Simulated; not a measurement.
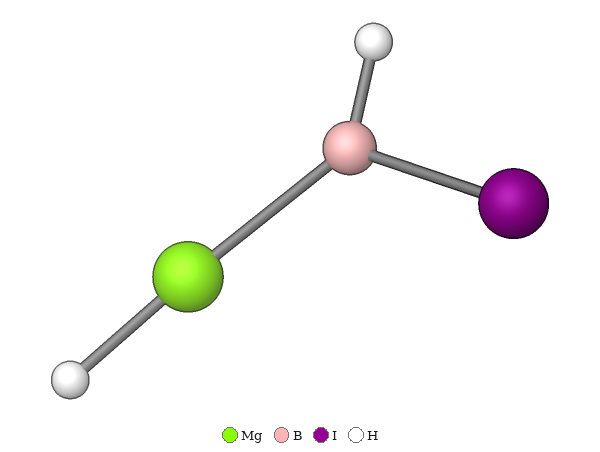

Geometry: moved along internal coordinates away from the minimum. Level of theory: RHF-CCSD(T), frozen core/def2-TZVPP, core potentials on I.

Give the T1 diagnostic at this level.

0.012.

Cost: the run behind this (5 atoms in its input) took 36 s (wall time) on 2 threads (processor not recorded). The program was a development build.
